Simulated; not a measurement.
# Infrared and Raman lines of CaI₂

A single layer of CaI₂ with a hexagonal cell, 3.5 Å from its lowest to its highest nuclei; a = 4.435 Å in the plane. Zone-centre modes computed with PBEsol by linear response. Each line is drawn with a width of 10 cm⁻¹, chosen for the plot; the lines are those of transverse modes.

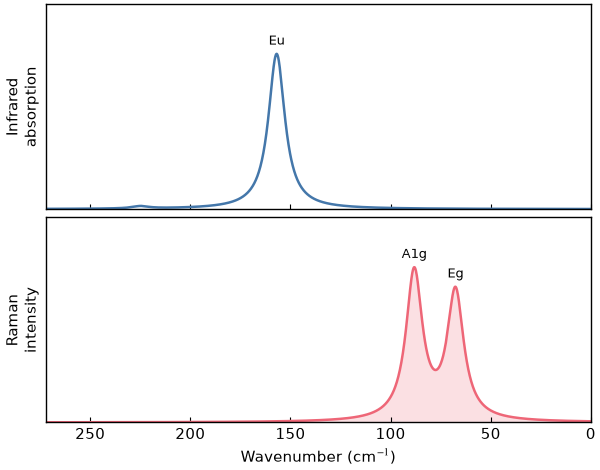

Of the 9 modes at the zone centre three are acoustic. The other 6 lie at four frequencies. The strongest infrared line is the Eu one at 156.9 cm⁻¹. The strongest Raman line is the A1g one at 88.2 cm⁻¹. The crystal has a centre of inversion, so no mode shows in both spectra.

| frequency (cm⁻¹) | modes | symmetry | infrared (strongest = 100) | Raman (strongest = 100) |
| --- | --- | --- | --- | --- |
| 67.6 | 2 | Eg | 0 | 86 |
| 88.2 | 1 | A1g | 0 | 100 |
| 156.9 | 2 | Eu | 100 | 0 |
| 224.9 | 1 | A2u | 1.5 | 0 |

The run (DFPT phonons and Raman tensors, PBEsol, CaI2, 3 atoms, k-mesh 6×6×1, cutoff 420 eV) took 2.9 min on 8 threads of Arm Neoverse V1, shared host.
